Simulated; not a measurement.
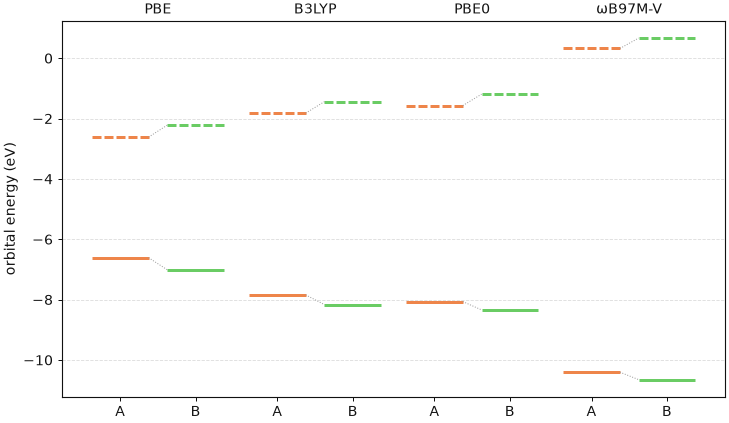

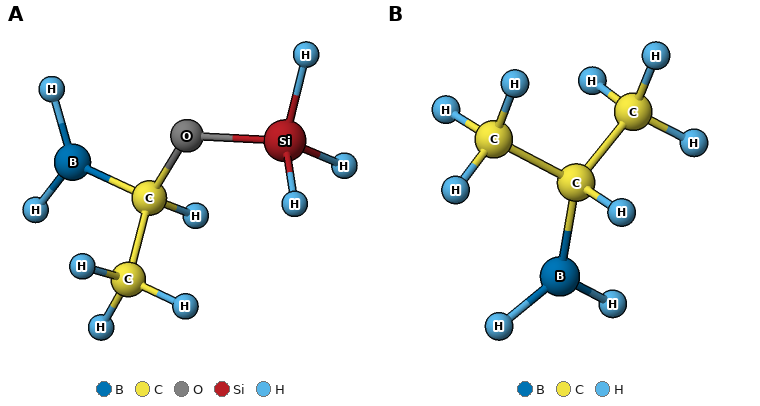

One change: A, C₂H₉BOSi (SMILES B[C@H](C)O[SiH3]), becomes B, C₃H₉B (SMILES BC(C)C). SiH₃O (bound through O) on C is replaced by CH₃. HOMO (solid) and LUMO (dashed) computed in def2-TZVPP at PBE0-D4/def2-TZVP geometries, both minima by their frequencies, gas phase. Empty levels above zero depend strongly on the basis.

Q: What does the change do to HOMO and LUMO?

A: PBE: the HOMO falls by 0.40 eV, the LUMO rises by 0.40 eV, and the separation goes from 3.99 to 4.80 eV. B3LYP: the HOMO falls by 0.33 eV, the LUMO rises by 0.38 eV, and the separation goes from 6.02 to 6.73 eV. PBE0: the HOMO falls by 0.28 eV, the LUMO rises by 0.38 eV, and the separation goes from 6.49 to 7.15 eV. ωB97M-V: the HOMO falls by 0.25 eV, the LUMO rises by 0.35 eV, and the separation goes from 10.73 to 11.32 eV.

Q: Do the functionals agree on the effect?

A: They agree on the direction for both levels; the HOMO shift lies between −0.40 and −0.25 eV and the LUMO shift between 0.35 and 0.40 eV, while the separations themselves differ by up to 6.7 eV between functionals.

Note: one conformer of each flexible molecule.
